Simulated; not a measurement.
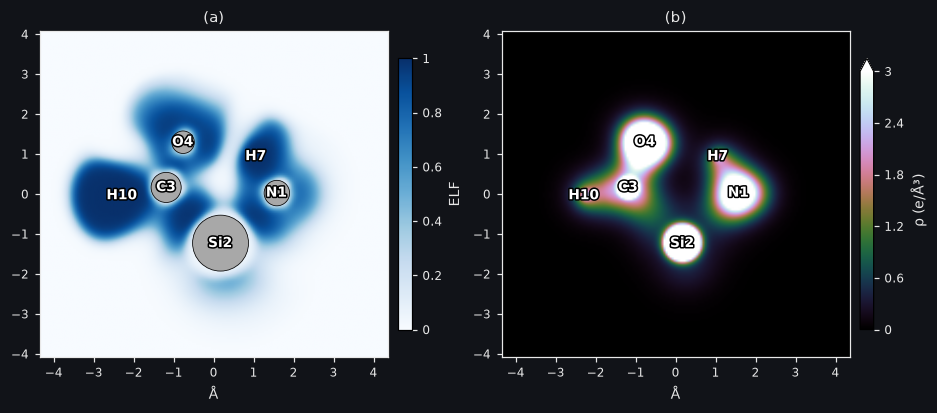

CH6NOSi (SMILES [NH3+][SiH2]C=O) (charge +1). (a) electron localisation function; (b) electron density on the plane of atoms O4, C3 and H10. Grey discs cover the atomic cores in the ELF map.

All numbers below come from RKS PBE0/def2-SVP.

```yaml
atoms:
  - { symbol: N, position_ang: [-0.9316, 0.7855, 0.3305] }
  - { symbol: Si, position_ang: [0.0035, -0.8462, 0.4574] }
  - { symbol: C, position_ang: [1.3038, -0.3118, -0.8912] }
  - { symbol: O, position_ang: [1.1382, 0.7906, -1.3553] }
  - { symbol: H, position_ang: [-0.9413, 1.3522, 1.1866] }
  - { symbol: H, position_ang: [-1.9013, 0.7093, 0.0020] }
  - { symbol: H, position_ang: [-0.3777, 1.3013, -0.3990] }
  - { symbol: H, position_ang: [0.5114, -0.9221, 1.8459] }
  - { symbol: H, position_ang: [-0.9515, -1.9016, 0.0506] }
  - { symbol: H, position_ang: [2.1467, -0.9572, -1.2274] }
```

> Describe what can be read from this map.

The plane passes through N, Si, C, O and H nuclei.
C–O (1.21 Å): the density is about 3.3 e/Å³ at the midpoint; the ELF peaks at about 0.85 between the atoms: a multiple bond.
Si–N (1.88 Å): ρ is about 0.81 e/Å³ halfway; the ELF peaks at about 0.95 between the atoms: a polar covalent bond.
C–Si (1.95 Å): ρ is about 0.91 e/Å³ halfway; the ELF peaks at about 1 between the atoms, as expected for a shared electron pair.
N–H (1.05 Å): ρ is about 2.8 e/Å³ halfway; the ELF climbs to about 1 towards the hydrogen, as it does in any bond to H: a covalent bond by its length.
C–H (1.11 Å): the density is about 2 e/Å³ at the midpoint; the ELF climbs to about 1 towards the hydrogen: a covalent bond by its length.
The ELF also peaks beside O4, away from the bonds: lone-pair regions.

The PBE0/def2-SVP relaxation behind this (10 atoms in its input) took 38 s (wall time) on one thread of Arm Neoverse N1, with a peak memory of 0.17 GiB. Launch command: `dft run input.yaml --threads 1 --pin off --max-ram 2048MiB --backend cpu --events-out ev --progress --plain --runs-dir out`. The host was shared, so the time is rough. The program was a development build.
